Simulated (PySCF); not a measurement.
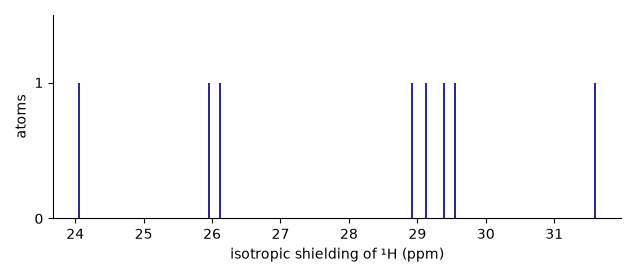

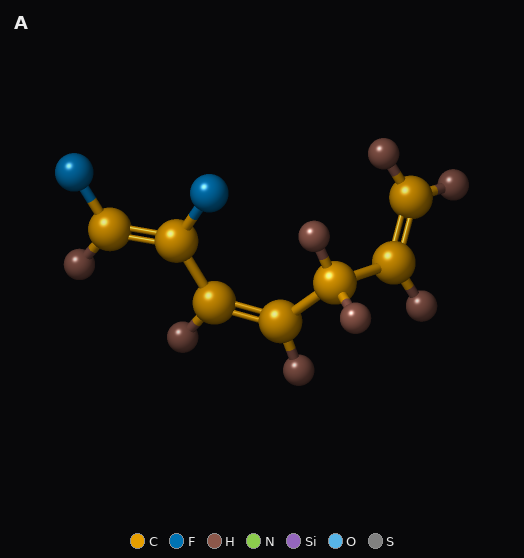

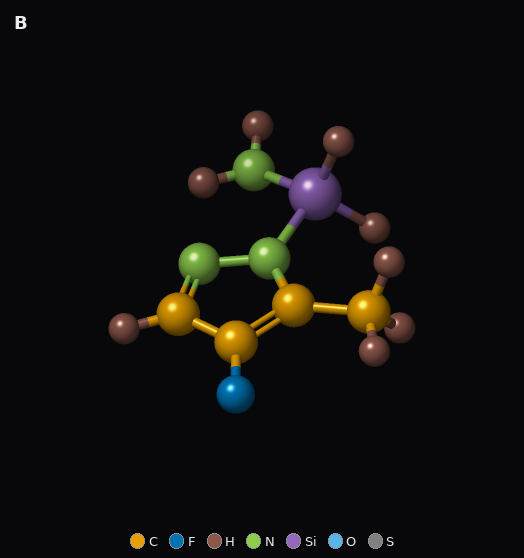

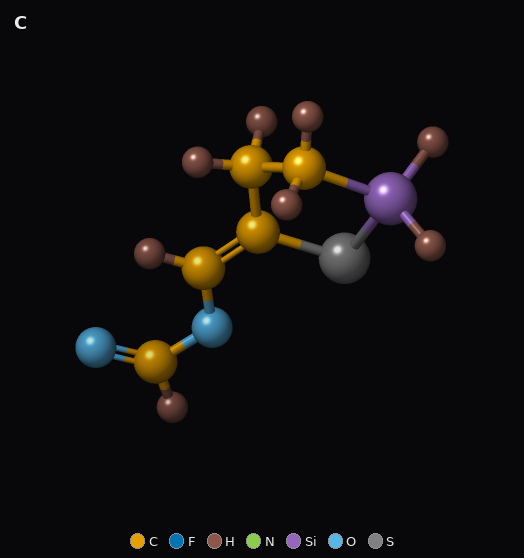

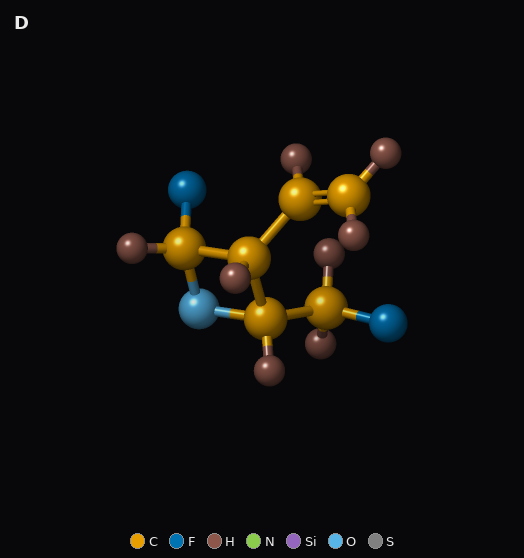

The sticks are computed shieldings of one of the molecules, for one fixed geometry (GFN2-xTB) with near-equal lines merged to their mean. Low shielding means a high chemical shift. Method: GIAO PBE0/pcSseg-1 NMR shielding, non-relativistic, gas phase (PySCF 2.14.0).

Question: Match the spectrum to a structure.

Answer: B, `Cc1c(F)cnn1[SiH2]N`. Its 8 H atoms give lines at 24.06, 25.96, 26.12, 28.93, 29.12, 29.40, 29.54, 31.60 ppm.

The geometry is semi-empirical. Around Si such bond lengths and angles can be off by a tenth of an ångström or more and by several degrees, and values that hang on the shape move with them.

Time and hardware: 4 timed runs behind this (PBE0/pcSseg-1 NMR shielding; inputs of 17 atoms) needed 56 to 71 s of wall time each, on one thread of Arm Neoverse N1. The hosts were shared with other jobs.
